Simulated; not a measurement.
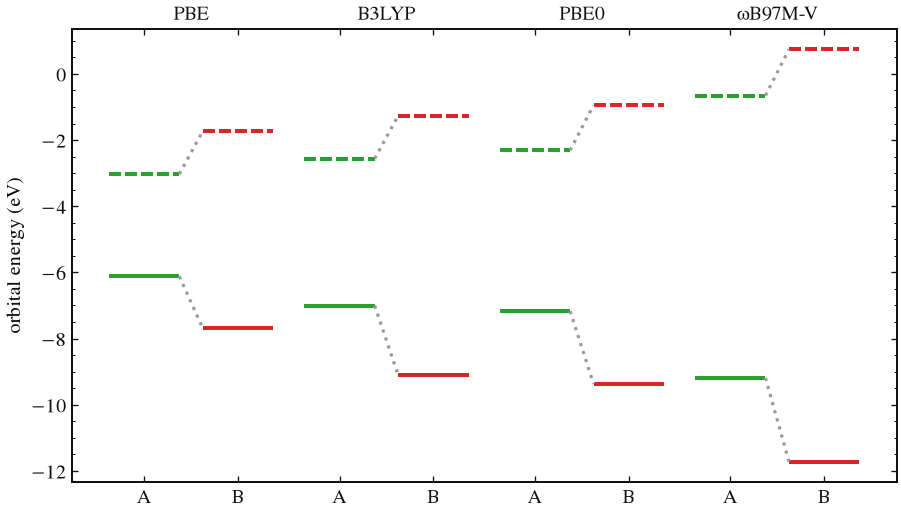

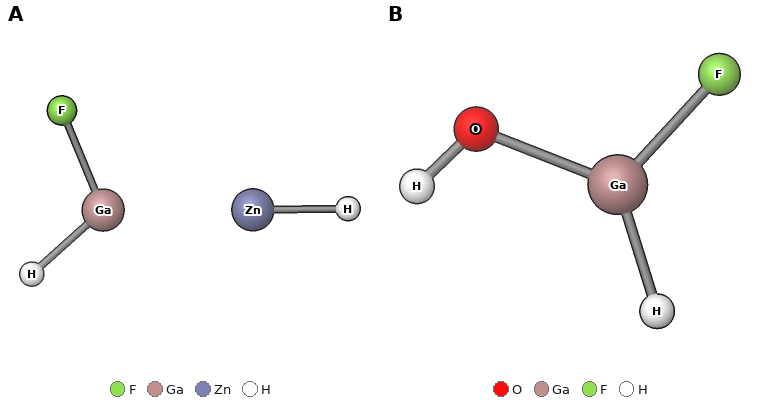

One change: A, ZnGaH₂F (SMILES [F][GaH][ZnH]), becomes B, GaH₂OF (SMILES [OH][GaH][F]). ZnH on Ga is replaced by OH. HOMO (solid) and LUMO (dashed) computed in def2-TZVPP at PBE0-D4/def2-TZVP geometries, both minima by their frequencies, gas phase. Empty levels above zero depend strongly on the basis.

Question: What does the change do to HOMO and LUMO?

Answer: PBE: the HOMO falls by 1.57 eV, the LUMO rises by 1.30 eV, and the separation goes from 3.09 to 5.96 eV. B3LYP: the HOMO falls by 2.10 eV, the LUMO rises by 1.29 eV, and the separation goes from 4.45 to 7.84 eV. PBE0: the HOMO falls by 2.20 eV, the LUMO rises by 1.37 eV, and the separation goes from 4.86 to 8.42 eV. ωB97M-V: the HOMO falls by 2.53 eV, the LUMO rises by 1.40 eV, and the separation goes from 8.53 to 12.46 eV.

Question: Do the functionals agree on the effect?

Answer: They agree on the direction for both levels; the HOMO shift lies between −2.53 and −1.57 eV and the LUMO shift between 1.29 and 1.40 eV, while the separations themselves differ by up to 6.5 eV between functionals.
